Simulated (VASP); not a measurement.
**Geometry relaxation, with input and output: Sn2C (part 1 of 2)**

- system: Sn2C (6 atoms in the cell)
- method: Kohn-Sham DFT of a periodic cell, PBE, VASP PAW PBE potentials, recommended, no spin polarisation (VASP 6.6.1)

The structure was built on a prototype by a generator; it need not be a known phase. Its volume is 0.94 times that of the source entry. It belongs to a series of runs on one base structure; here: volume scaled by 0.94.

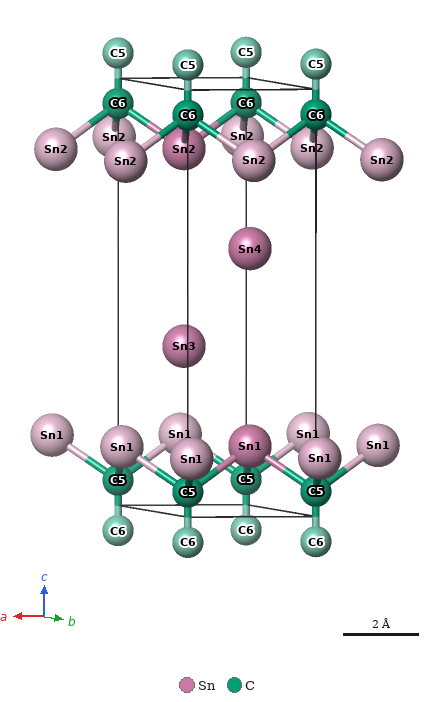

The input geometry (ball-and-stick view of the cell of the calculation, seen at an oblique angle; neighbours outside the cell are drawn fainter; atoms are numbered from 1 in the order of the input). An atom can appear more than once, as a periodic image.

Summary:

| quantity | value |
| --- | --- |
| outcome | converged |
| space group (tolerance 0.01 Å) | P-3m1 (164) |
| electrons treated | 64 |
| free energy | −30.1940 eV |
| gap on the k-point mesh | none (metallic) |
| pressure | 4.17 GPa |
| largest force (length of the vector) | 0.019 eV/Å |
| hardware | 4 threads of Intel Xeon @ 2.50GHz (Skylake/Cascade Lake), 176 GiB of memory available, shared host |
| wall time | 9 min (CPU time 36 min) |
| peak memory | 0.37 GiB |

INCAR:
```
PREC = Accurate ; ENCUT = 520
EDIFF = 1E-6 ; ISMEAR = 0
SIGMA = 0.1 ; LREAL = False
LASPH = True ; NELM = 100
ALGO = Normal ; ISIF = 4
LWAVE = False ; LCHARG = False
GGA = PE ; IBRION = 2
NSW = 30 ; EDIFFG = -0.02
KPAR = 4
```

KPOINTS:
```
Automatic mesh
0
Gamma
  10 10 4
```

POSCAR:
```
Sn2C
1.0
    3.4343426936      0.0000000000      0.0000000000
   -1.7171713468      2.9742281596      0.0000000000
    0.0000000000      0.0000000000     11.5070608770
Sn C
4 2
Direct
    0.3333330000      0.6666670000      0.1559750000
    0.6666670000      0.3333330000      0.8440250000
    0.6666670000      0.3333330000      0.3814030000
    0.3333330000      0.6666670000      0.6185970000
    0.0000000000      0.0000000000      0.0589650000
    0.0000000000      0.0000000000      0.9410350000
```

Run as:
```bash
cat potpaw_PBE.64/Sn_d/POTCAR potpaw_PBE.64/C/POTCAR > POTCAR
mpirun -np 4 vasp_std > vasp.out
```

OSZICAR:
```
N       E                     dE             d eps       ncg     rms          rms(c)
DAV:   1     0.666473941505E+03    0.66647E+03   -0.31516E+04  3880   0.263E+03
DAV:   2     0.684300771560E+02   -0.59804E+03   -0.58416E+03  3808   0.643E+02
DAV:   3    -0.269747506598E+02   -0.95405E+02   -0.92259E+02  4360   0.216E+02
DAV:   4    -0.338077201159E+02   -0.68330E+01   -0.65908E+01  4660   0.553E+01
DAV:   5    -0.340377347325E+02   -0.23001E+00   -0.22972E+00  4864   0.100E+01    0.107E+01
DAV:   6    -0.309844022062E+02    0.30533E+01   -0.28916E+01  6054   0.365E+01    0.550E+00
DAV:   7    -0.301624683093E+02    0.82193E+00   -0.76337E+00  4638   0.124E+01    0.347E+00
DAV:   8    -0.301718718183E+02   -0.94035E-02   -0.12973E+00  4848   0.513E+00    0.160E+00
DAV:   9    -0.301684394791E+02    0.34323E-02   -0.10179E-01  5780   0.340E+00    0.424E-01
DAV:  10    -0.301680537933E+02    0.38569E-03   -0.16353E-02  5504   0.191E+00    0.152E-01
[... 67 further cycles ...]
DAV:   5    -0.301938050170E+02    0.12457E-06   -0.41562E-06  3800   0.280E-02
  11 F= -.30193805E+02 E0= -.30189088E+02  d E =-.109866E-03
       N       E                     dE             d eps       ncg     rms          rms(c)
DAV:   1    -0.301938164253E+02   -0.11284E-04   -0.35540E-02  4192   0.891E-01    0.326E-02
DAV:   2    -0.301939027202E+02   -0.86295E-04   -0.89925E-04  5472   0.227E-01    0.109E-02
DAV:   3    -0.301939026543E+02    0.65871E-07   -0.10885E-05  4628   0.239E-02    0.884E-03
DAV:   4    -0.301939018882E+02    0.76612E-06   -0.84560E-07  2478   0.131E-02
  12 F= -.30193902E+02 E0= -.30189158E+02  d E =-.968713E-04
       N       E                     dE             d eps       ncg     rms          rms(c)
DAV:   1    -0.301937122807E+02    0.19037E-03   -0.11192E-01  4184   0.158E+00    0.572E-02
DAV:   2    -0.301939857449E+02   -0.27346E-03   -0.28483E-03  5464   0.405E-01    0.197E-02
DAV:   3    -0.301939861211E+02   -0.37615E-06   -0.35437E-05  4926   0.481E-02    0.161E-02
DAV:   4    -0.301939841741E+02    0.19469E-05   -0.37138E-06  3508   0.318E-02    0.238E-03
DAV:   5    -0.301939842767E+02   -0.10257E-06   -0.22516E-06  2492   0.139E-02
  13 F= -.30193984E+02 E0= -.30189189E+02  d E =-.179260E-03
```

Parts of OUTCAR:
```
PREC = Accurate
   ENCUT = 520
   EDIFF = 1E-6
   ISMEAR = 0
   LREAL = False
   LASPH = True
   NELM = 100
   ISIF = 4
   GGA = PE
   IBRION = 2
   NSW = 30
   EDIFFG = -0.02

 ion  position               nearest neighbor table
   1  0.333  0.667  0.156-   5 2.28   5 2.28   5 2.28   3 3.27   3 3.27   3 3.27
   2  0.667  0.333  0.844-   6 2.28   6 2.28   6 2.28   4 3.27   4 3.27   4 3.27
   3  0.667  0.333  0.381-   1 3.27   1 3.27   1 3.27   4 3.37   4 3.37   4 3.37
   4  0.333  0.667  0.619-   2 3.27   2 3.27   2 3.27   3 3.37   3 3.37   3 3.37
   5  0.000  0.000  0.059-   6 1.36   1 2.28   1 2.28   1 2.28
   6  0.000  0.000  0.941-   5 1.36   2 2.28   2 2.28   2 2.28

  LATTYP: Found a hexagonal cell.
 ALAT       =     3.4343426936
 C/A-ratio  =     3.3505860957

  Lattice vectors:

 A1 = (   3.4343426936,   0.0000000000,   0.0000000000)
 A2 = (  -1.7171713468,   2.9742281596,   0.0000000000)
 A3 = (   0.0000000000,   0.0000000000,  11.5070608770)

Analysis of symmetry for initial positions (statically):
=====================================================================
 Subroutine PRICEL returns:
 Original cell was already a primitive cell.

 Routine SETGRP: Setting up the symmetry group for a
 hexagonal supercell.

 Subroutine GETGRP returns: Found 12 space group operations
 (whereof 12 operations were pure point group operations)
 out of a pool of 24 trial point group operations.

The static configuration has the point symmetry D_3d.

Analysis of symmetry for dynamics (positions and initial velocities):
=====================================================================
 Subroutine PRICEL returns:
 Original cell was already a primitive cell.

 Routine SETGRP: Setting up the symmetry group for a
 hexagonal supercell.

 Subroutine GETGRP returns: Found 12 space group operations
 (whereof 12 operations were pure point group operations)
 out of a pool of 24 trial point group operations.

The dynamic configuration has the point symmetry D_3d.

 Subroutine INISYM returns: Found 12 space group operations
 (whereof 12 operations are pure point group operations),
 and found     1 'primitive' translations

----------------------------------------------------------------------------------------

                                     Primitive cell

  volume of cell :     117.5391

  direct lattice vectors                    reciprocal lattice vectors
     3.434342694  0.000000000  0.000000000     0.291176533  0.168110842  0.000000000
    -1.717171347  2.974228160  0.000000000     0.000000000  0.336221684  0.000000000
     0.000000000  0.000000000 11.507060877     0.000000000  0.000000000  0.086903164

  length of vectors
     3.434342694  3.434342816 11.507060877     0.336221696  0.336221684  0.086903164

  position of ions in fractional coordinates (direct lattice)
     0.333333000  0.666667000  0.155975000
     0.666667000  0.333333000  0.844025000
     0.666667000  0.333333000  0.381403000
     0.333333000  0.666667000  0.618597000
     0.000000000  0.000000000  0.058965000
     0.000000000  0.000000000  0.941035000

  ion indices of the primitive-cell ions
   primitive index   ion index
                 1           1
                 2           2
                 3           3
                 4           4
                 5           5
                 6           6

----------------------------------------------------------------------------------------

 KPOINTS: Automatic mesh

Automatic generation of k-mesh.
 Grid dimensions read from file:
 generate k-points for:   10   10    4

 Generating k-lattice:

  Cartesian coordinates                     Fractional coordinates (reciprocal lattice)
     0.029117653  0.016811084  0.000000000     0.100000000 -0.000000000  0.000000000
     0.000000000  0.033622168  0.000000000     0.000000000  0.100000000  0.000000000
     0.000000000  0.000000000  0.021725791     0.000000000  0.000000000  0.250000000

  Length of vectors
     0.033622170  0.033622168  0.021725791

  Shift w.r.t. Gamma in fractional coordinates (k-lattice)
     0.000000000  0.000000000  0.000000000

 Subroutine IBZKPT returns following result:
 ===========================================

 Found     50 irreducible k-points:

 Following reciprocal coordinates:
            Coordinates               Weight
  0.000000  0.000000  0.000000      1.000000
  0.100000  0.000000  0.000000      6.000000
  0.200000  0.000000  0.000000      6.000000
  0.300000  0.000000  0.000000      6.000000
  0.400000  0.000000  0.000000      6.000000
  0.500000  0.000000  0.000000      3.000000
  0.100000  0.100000  0.000000      6.000000
  0.200000  0.100000  0.000000     12.000000
  0.300000  0.100000  0.000000     12.000000
  0.400000  0.100000  0.000000     12.000000
  0.200000  0.200000  0.000000      6.000000
  0.300000  0.200000  0.000000     12.000000
  0.400000  0.200000  0.000000      6.000000
  0.300000  0.300000  0.000000      6.000000
  0.000000  0.000000  0.250000      2.000000
  0.100000  0.000000  0.250000      6.000000
  0.000000  0.100000  0.250000      6.000000
  0.200000  0.000000  0.250000      6.000000
  0.000000  0.200000  0.250000      6.000000
  0.300000  0.000000  0.250000      6.000000
  0.000000  0.300000  0.250000      6.000000
  0.400000  0.000000  0.250000      6.000000
  0.000000  0.400000  0.250000      6.000000
  0.500000  0.000000  0.250000      6.000000
 [... further k-points ...]
   k-points           NKPTS =     50   k-points in BZ     NKDIM =     50   number of bands    NBANDS=     38
   number of dos      NEDOS =    301   number of ions     NIONS =      6
   total plane-waves  NPLWV =  70560
   dimension x,y,z NGX =    28 NGY =   28 NGZ =   90
   dimension x,y,z NGXF=    56 NGYF=   56 NGZF=  180
   ions per type =               4   2
   NGX,Y,Z   is equivalent  to a cutoff of  13.55, 13.55, 13.00 a.u.
   NGXF,Y,Z  is equivalent  to a cutoff of  27.11, 27.11, 26.01 a.u.
 SYSTEM =  unknown system
   PREC   = accura    normal or accurate (medium, high low for compatibility)
   ISTART =      0    job   : 0-new  1-cont  2-samecut
   ICHARG =      2    charge: 1-file 2-atom 10-const
   ISPIN  =      1    spin polarized calculation?
   LNONCOLLINEAR =      F non collinear calculations
   LSORBIT =      F    spin-orbit coupling
   LASPH  =      T    aspherical Exc in radial PAW
   ENCUT  =  520.0 eV  38.22 Ry    6.18 a.u.   6.39  6.39 21.40*2*pi/ulx,y,z
   NELM   =    100;   NELMIN=  2; NELMDL= -5     # of ELM steps
   EDIFF  = 0.1E-05   stopping-criterion for ELM
   LREAL  =      F    real-space projection
   EDIFFG = -.2E-01   stopping-criterion for IOM
   NSW    =     30    number of steps for IOM
   IBRION =      2    ionic relax: 0-MD 1-quasi-New 2-CG
   NFREE  =      1    steps in history (QN), initial steepest desc. (CG)
   ISIF   =      4    stress and relaxation
   ISYM   =      2    0-nonsym 1-usesym 2-fastsym
   POTIM  = 0.5000    time-step for ionic-motion
   TEBEG  =    0.0;   TEEND  =   0.0 temperature during run
   PSTRESS=    0.0 pullay stress
   NELECT =      64.0000    total number of electrons
   NUPDOWN=      -1.0000    fix difference up-down
   EMIN   =  10.00;   EMAX   =-10.00  energy-range for DOS
   EFERMI =   0.00;   METHOD = LEGACY
   ISMEAR =     0;   SIGMA  =   0.10  broadening in eV -4-tet -1-fermi 0-gaus
   EFERMI_NEDOS =   21; number of points for ismear=-14 and -15
   IALGO  =     38    algorithm
   IMIX   =      4    mixing-type and parameters
     AMIX     =   0.40;   BMIX     =  1.00
     AMIX_MAG =   1.60;   BMIX_MAG =  1.00
  volume/ion in A,a.u.               =      19.59       132.20
  Fermi-wavevector in a.u.,A,eV,Ry     =   1.336823  2.526230 24.314929  1.787097
  Thomas-Fermi vector in A             =   2.465420
   LORBIT       =      0    0 simple, 1 ext, 2 COOP (PROOUT), +10 PAW based schemes
   GGA     = PE    functional components
   LHFCALC =     F    Hartree Fock is set to
   AEXX    =    0.0000 exact exchange contribution
   IVDW    =     0    specifies the selected vdW correction
   LEPSILON=     F    determine dielectric tensor
   LRPA    =     F    only Hartree local field effects (RPA)
 conjugate gradient relaxation of ions
 non-spin polarized calculation
 Gauss-broadening in eV      SIGMA  =   0.10
  energy-cutoff  :      520.00
  volume of cell :      117.54
 maximum number of plane-waves:      3201
 NGX is ok and might be reduce to    28
   NGX = 13   NGY = 13   NGZ = 43

--------------------------------------- Ionic step        1  -------------------------------------------

 number of electron      64.0000004 magnetization

 Free energy of the ion-electron system (eV)
  ---------------------------------------------------
  ext. energy  EPLUGINS =         0.00000000
  ---------------------------------------------------
  free energy    TOTEN  =       -30.16824527 eV

  energy without entropy =      -30.15887409  energy(sigma->0) =      -30.16355968

------------------------ aborting loop because EDIFF is reached ----------------------------------------

  FORCE on cell =-STRESS in cart. coord.  units (eV):
  Direction    XX          YY          ZZ          XY          YZ          ZX
  --------------------------------------------------------------------------------------
  -------------------------------------------------------------------------------------
  Total        3.2498002      3.2498005      5.1588054      0.0000000     -0.0000000      0.0000000
  in kB       44.2980815     44.2980858     70.3197650      0.0000000     -0.0000000      0.0000000
  external PRESSURE =      52.9719774 kB  Pullay stress =       0.0000000 kB

 VOLUME and BASIS-vectors are now :
 -----------------------------------------------------------------------------
  energy-cutoff  :      520.00
  volume of cell :      117.54
      direct lattice vectors                 reciprocal lattice vectors
     3.434342694  0.000000000  0.000000000     0.291176533  0.168110842  0.000000000
    -1.717171347  2.974228160  0.000000000     0.000000000  0.336221684  0.000000000
     0.000000000  0.000000000 11.507060877     0.000000000  0.000000000  0.086903164

 POSITION                                       TOTAL-FORCE (eV/Angst)
 -----------------------------------------------------------------------------------
     -0.00000      1.98282      1.79481        -0.000000      0.000000      0.298386
      1.71717      0.99141      9.71225         0.000000      0.000000     -0.298386
      1.71717      0.99141      4.38883         0.000000      0.000000      0.001854
     -0.00000      1.98282      7.11823         0.000000     -0.000000     -0.001854
      0.00000      0.00000      0.67851        -0.000000     -0.000000      1.201468
      0.00000      0.00000     10.82855         0.000000      0.000000     -1.201468
 -----------------------------------------------------------------------------------
    total drift:                                0.000000     -0.000000      0.000000

  FREE ENERGIE OF THE ION-ELECTRON SYSTEM (eV)
  ---------------------------------------------------
  free  energy   TOTEN  =       -30.1682452737 eV

  energy  without entropy=      -30.1588740949  energy(sigma->0) =      -30.16355968

--------------------------------------- Ionic step        2  -------------------------------------------

 number of electron      64.0000011 magnetization

------------------------ aborting loop because EDIFF is reached ----------------------------------------

  FORCE on cell =-STRESS in cart. coord.  units (eV):
  Direction    XX          YY          ZZ          XY          YZ          ZX
  --------------------------------------------------------------------------------------
  -------------------------------------------------------------------------------------
  Total        3.5531061      3.5531064     -1.2475595      0.0000000      0.0000000      0.0000000
  in kB       48.4324495     48.4324543    -17.0055049      0.0000000      0.0000000      0.0000000
  external PRESSURE =      26.6197996 kB  Pullay stress =       0.0000000 kB

 VOLUME and BASIS-vectors are now :
 -----------------------------------------------------------------------------
  energy-cutoff  :      520.00
  volume of cell :      117.54
      direct lattice vectors                 reciprocal lattice vectors
     3.416860309  0.000000000  0.000000000     0.292666340  0.168970982  0.000000000
    -1.708430154  2.959087977  0.000000000    -0.000000000  0.337941963  0.000000000
     0.000000000 -0.000000000 11.625113968     0.000000000  0.000000000  0.086020662

 POSITION                                       TOTAL-FORCE (eV/Angst)
 -----------------------------------------------------------------------------------
     -0.00000      1.97273      1.82777        -0.000000      0.000000     -0.229647
      1.70843      0.98636      9.79734         0.000000     -0.000000      0.229647
      1.70843      0.98636      4.43394         0.000000     -0.000000      0.058394
     -0.00000      1.97273      7.19117        -0.000000      0.000000     -0.058394
      1.70843      2.95909      0.74403         0.000000      0.000000     -2.214852
      0.00000     -0.00000     10.88108         0.000000     -0.000000      2.214852
 -----------------------------------------------------------------------------------
    total drift:                                0.000000     -0.000000      0.000000
```
